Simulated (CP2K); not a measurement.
# C2H5FOSe (SMILES CC(O)(F)[SeH]): PM6

What is the energy difference between two shapes of C2H5FOSe at PM6? 

The calculation is run with CP2K 2026.2.

2 further runs of the same task are left out: 1 that didn't finish, 1 set aside as unsound or not needed.

## 1. The molecule

The species is C2H5FOSe (10 atoms), meant as a singlet with charge 0. As SMILES, `CC(O)(F)[SeH]`. Geometry: a rough force-field guess. This is one conformer, not always the lowest.

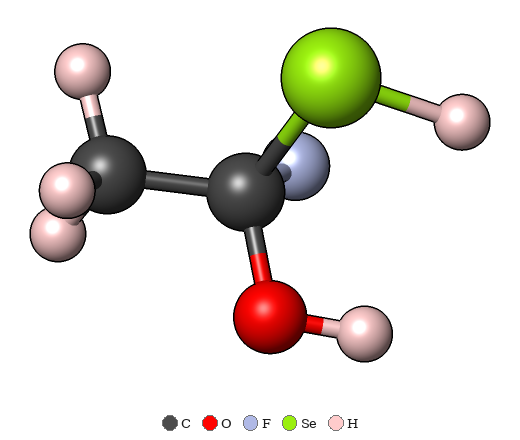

Viewed from a chosen angle; carbon dark grey, oxygen red, fluorine light blue, selenium green, hydrogen pink.

## 2. Energy and gradient at PM6

The input, molecule.pdb:

```
HETATM    1 C    MOL A   1      -1.275  -0.062   0.101  1.00  0.00           C
HETATM    2 C    MOL A   1       0.180  -0.163  -0.080  1.00  0.00           C
HETATM    3 O    MOL A   1       0.720  -0.533   1.131  1.00  0.00           O
HETATM    4 F    MOL A   1       0.516  -1.119  -1.040  1.00  0.00           F
HETATM    5 Se   MOL A   1       0.938   1.536  -0.686  1.00  0.00          SE
HETATM    6 H    MOL A   1      -1.553   0.774   0.850  1.00  0.00           H
HETATM    7 H    MOL A   1      -1.763   0.276  -0.871  1.00  0.00           H
HETATM    8 H    MOL A   1      -1.723  -0.967   0.412  1.00  0.00           H
HETATM    9 H    MOL A   1       1.713  -0.712   1.006  1.00  0.00           H
HETATM   10 H    MOL A   1       2.331   0.918  -0.820  1.00  0.00           H
END
```

The input, run.inp:

```
&GLOBAL
 PROJECT run
 RUN_TYPE ENERGY_FORCE
 PRINT_LEVEL MEDIUM
&END

&FORCE_EVAL
 METHOD Quickstep
 &DFT
  CHARGE 0
  MULTIPLICITY 1
  &QS
   METHOD PM6
   EPS_DEFAULT 1.0E-10
   &SE
    &COULOMB
     CUTOFF [angstrom] 50
     RC_RANGE [angstrom] 0
    &END
    &EXCHANGE
     CUTOFF [angstrom] 50
     RC_RANGE [angstrom] 0
    &END
   &END
  &END
  &POISSON
   PERIODIC NONE
   POISSON_SOLVER ANALYTIC
  &END
  &SCF
   SCF_GUESS ATOMIC
   EPS_SCF 1.0E-07
   MAX_SCF 50
   &OT ON
    MINIMIZER CG
    PRECONDITIONER FULL_ALL
   &END
   &OUTER_SCF
    EPS_SCF 1.0E-07
    MAX_SCF 5
   &END
  &END
  &PRINT
   &MOMENTS
    PERIODIC F
    REFERENCE COM
    MAX_MOMENT 1
   &END
   &MO_CUBES
    NLUMO 1
    NHOMO -1
    WRITE_CUBE F
   &END
   &HIRSHFELD OFF
   &END
  &END
 &END
 &SUBSYS
  &CELL
   ABC [angstrom] 14.1 12.7 12.2
   PERIODIC NONE
  &END
  &TOPOLOGY
   COORD_FILE_NAME molecule.pdb
   COORD_FILE_FORMAT PDB
   CONN_FILE_FORMAT OFF
   &CENTER_COORDINATES
   &END
  &END
 &END
 &PRINT
  &FORCES ON
  &END
 &END
&END
```

Command:

```sh
$ OMP_NUM_THREADS=1 cp2k.psmp -i run.inp -o run.out
```

The log of the run:

```text
CP2K| version string:                                       CP2K version 2026.2
[...]
 GLOBAL| Method name                                                        CP2K
[...]
 GLOBAL| Run type                                                   ENERGY_FORCE
[...]
                             - Atoms:                                         10
[...]
                             - Spherical basis functions:                     25
[...]
 Number of electrons:                                                         32
[...]
     1 OT CG       0.15E+00    0.0     0.32107465       -39.1008654300 -3.91E+01
[...]
     3 OT CG       0.43E+00    0.0     0.00000009       -44.7406411413 -8.55E-12
  *** SCF run converged in     3 steps ***
  Core-core repulsion energy [eV]:                           2464.61908275121141
  Core Hamiltonian energy [eV]:                             -1992.99544808581913
  Two-electron integral energy [eV]:                        -3378.15678949708263
  Electronic energy [eV]:                                   -3682.07384283436068
  Total energy [eV]:                                        -1217.45476008314927
  Atomic reference energy [eV]:                              1213.07142379062429
  Heat of formation [kcal/mol]:                              -101.08214424579006
[...]
 SE_DIPOLE| Moment [Debye]         -0.61109987      -0.52445676      -0.02973448
 SE_DIPOLE| Derivative [a.u.]       0.00000000       0.00000000       0.00000000
 *** WARNING in qs_scf_post_se.F:140 :: Printing of MO cube files not ***
 *** implemented for Semi-Empirical method.                           ***
 ENERGY| Total FORCE_EVAL ( QS ) energy [hartree]            -44.740641141256710
 FORCES| Atomic forces [hartree/bohr]
 FORCES|   Atom     x               y               z               |f|
 FORCES|      1 -2.90736640E-02  4.43913843E-02 -1.19106632E-02   5.43850792E-02
 FORCES|      2  8.63912925E-03  5.47208501E-05 -2.13098934E-02   2.29945452E-02
 FORCES|      3  2.67788215E-02 -1.80615079E-02  7.07024065E-04   3.23082533E-02
 FORCES|      4 -2.05906804E-03  6.13169784E-03  2.00619943E-02   2.10789254E-02
 FORCES|      5  3.05902850E-02  3.55103439E-03 -1.03862913E-02   3.25000066E-02
 FORCES|      6  4.36896580E-03 -2.04599513E-02 -1.11268936E-02   2.36961016E-02
 FORCES|      7  4.66328641E-04 -8.11188722E-03  1.31413217E-02   1.54503887E-02
 FORCES|      8 -1.10096729E-02 -1.69792738E-02  7.87523315E-03   2.17146940E-02
 FORCES|      9 -8.02485991E-03 -3.17565503E-03  1.25006506E-02   1.51904387E-02
 FORCES|     10 -2.06762654E-02  1.26594379E-02  4.47517798E-04   2.42480843E-02
 FORCES| Sum     2.63677968E-16 -1.72084569E-15 -5.55111512E-16
 FORCES| Total atomic force                                       1.82728891E-15
[...]
```

Wall time 1.2 s (1 thread of Arm Neoverse N1, shared host); peak memory 0.14 GiB.

## 3. The distorted shape, same level

The input, molecule.pdb:

```
HETATM    1 C    MOL A   1      -1.326  -0.229   0.113  1.00  0.00           C
HETATM    2 C    MOL A   1       0.177  -0.169  -0.101  1.00  0.00           C
HETATM    3 O    MOL A   1       0.648  -0.522   1.092  1.00  0.00           O
HETATM    4 F    MOL A   1       0.593  -1.070  -1.044  1.00  0.00           F
HETATM    5 Se   MOL A   1       0.948   1.443  -0.736  1.00  0.00          SE
HETATM    6 H    MOL A   1      -1.576   0.771   0.817  1.00  0.00           H
HETATM    7 H    MOL A   1      -1.748   0.227  -0.881  1.00  0.00           H
HETATM    8 H    MOL A   1      -1.736  -0.914   0.426  1.00  0.00           H
HETATM    9 H    MOL A   1       1.719  -0.751   1.005  1.00  0.00           H
HETATM   10 H    MOL A   1       2.450   0.933  -0.797  1.00  0.00           H
END
```

The input, qs.inp:

```
&GLOBAL
   PROJECT qs
   RUN_TYPE ENERGY_FORCE
   PRINT_LEVEL MEDIUM
&END
&FORCE_EVAL
   METHOD QS
   &DFT
      ! Quickstep
      &QS
         METHOD PM6
         EPS_DEFAULT 1.0E-10
         &SE
            &COULOMB
               CUTOFF [angstrom] 50
               RC_RANGE [angstrom] 0
            &END
            &EXCHANGE
               CUTOFF [angstrom] 50
               RC_RANGE [angstrom] 0
            &END
         &END
      &END
      &POISSON
         PERIODIC NONE
         POISSON_SOLVER ANALYTIC
      &END
      ! self-consistent field
      &SCF
         SCF_GUESS ATOMIC
         EPS_SCF 1.0E-07
         MAX_SCF 50
         &OT
            MINIMIZER CG
            PRECONDITIONER FULL_ALL
         &END
         &OUTER_SCF
            EPS_SCF 1.0E-07
            MAX_SCF 5
         &END
      &END
      &PRINT
         &MOMENTS
            PERIODIC F
            REFERENCE COM
            MAX_MOMENT 1
         &END
         &MO_CUBES
            NLUMO 1
            NHOMO -1
            WRITE_CUBE F
         &END
         &HIRSHFELD OFF
         &END
      &END
   &END
   ! atoms, cell and kinds
   &SUBSYS
      ! vacuum box
      &CELL
         ABC 14.2 12.5 12.1
         PERIODIC NONE
      &END
      &TOPOLOGY
         COORD_FILE_NAME molecule.pdb
         COORD_FILE_FORMAT PDB
         CONN_FILE_FORMAT OFF
         &CENTER_COORDINATES
         &END
      &END
   &END
   &PRINT
      &FORCES ON
      &END
   &END
&END
```

Command:

```sh
$ OMP_NUM_THREADS=1 cp2k.psmp -i qs.inp -o qs.out
```

The log of the run:

```text
CP2K| version string:                                       CP2K version 2026.2
[...]
 GLOBAL| Method name                                                        CP2K
[...]
 GLOBAL| Run type                                                   ENERGY_FORCE
[...]
                             - Atoms:                                         10
[...]
                             - Spherical basis functions:                     25
[...]
 Number of electrons:                                                         32
[...]
     1 OT CG       0.15E+00    0.0     0.32514013       -39.1324305033 -3.91E+01
[...]
     3 OT CG       0.39E+00    0.0     0.00000009       -44.6821063650 -1.12E-11
  *** SCF run converged in     3 steps ***
  Core-core repulsion energy [eV]:                           2484.75174693425106
  Core Hamiltonian energy [eV]:                             -1993.46256477953648
  Two-electron integral energy [eV]:                        -3414.30225994239663
  Electronic energy [eV]:                                   -3700.61369475073479
  Total energy [eV]:                                        -1215.86194781648373
  Atomic reference energy [eV]:                              1213.07142379062429
  Heat of formation [kcal/mol]:                               -64.35101787291353
[...]
 SE_DIPOLE| Moment [Debye]         -1.16416058      -1.03416133      -0.19788296
 SE_DIPOLE| Derivative [a.u.]       0.00000000       0.00000000       0.00000000
 *** WARNING in qs_scf_post_se.F:140 :: Printing of MO cube files not ***
 *** implemented for Semi-Empirical method.                           ***
 ENERGY| Total FORCE_EVAL ( QS ) energy [hartree]            -44.682106364963481
 FORCES| Atomic forces [hartree/bohr]
 FORCES|   Atom     x               y               z               |f|
 FORCES|      1  3.74267141E-02  1.94067003E-01 -6.15142664E-02   2.06994603E-01
 FORCES|      2 -2.99248375E-02 -1.41540707E-02 -2.30259693E-02   4.03240484E-02
 FORCES|      3  7.89454420E-02 -3.56162643E-02  4.09195003E-02   9.57878208E-02
 FORCES|      4 -6.52002559E-05 -1.85168653E-02  5.05226824E-04   1.85238712E-02
 FORCES|      5  4.95937655E-02  3.84605123E-02 -1.90133479E-02   6.55763675E-02
 FORCES|      6  7.16858297E-03 -4.56489565E-02 -2.14583689E-02   5.09477909E-02
 FORCES|      7 -3.35490130E-03 -2.01427268E-02  1.98966900E-02   2.85107537E-02
 FORCES|      8 -5.97155312E-02 -1.12705592E-01  4.69398018E-02   1.35911148E-01
 FORCES|      9 -3.88817529E-02  4.48359838E-03  1.46635554E-02   4.17960910E-02
 FORCES|     10 -4.11922815E-02  9.77336220E-03  2.08717813E-03   4.23872501E-02
 FORCES| Sum    -4.71844785E-16  5.27355937E-16 -3.88578059E-16
 FORCES| Total atomic force                                       8.07300869E-16
[...]
```

It took 1.2 s on 1 thread of Arm Neoverse N1, shared host; peak memory 0.14 GiB.

## 4. Outcome

Level: PM6.

```
                                                  quantity            value
                                 first shape: total energy     -44.74064 Eh
                                first shape: dipole moment           0.81 D
    first shape: heat of formation at this unrelaxed shape  -101.1 kcal/mol
                     first shape: largest force on an atom       2.797 eV/Å
                             distorted shape: total energy     -44.68211 Eh
                            distorted shape: dipole moment           1.57 D
distorted shape: heat of formation at this unrelaxed shape   -64.4 kcal/mol
                 distorted shape: largest force on an atom      10.644 eV/Å
                    energy change with the atoms displaced         1.593 eV
```

In words: With the atoms displaced the energy rises by 1.59 eV (154 kJ/mol). The first shape isn't relaxed at this level, so the change isn't measured from a minimum. The largest force (first shape) is 2.80 eV/Å: the shape isn't a stationary point for this species at this level.
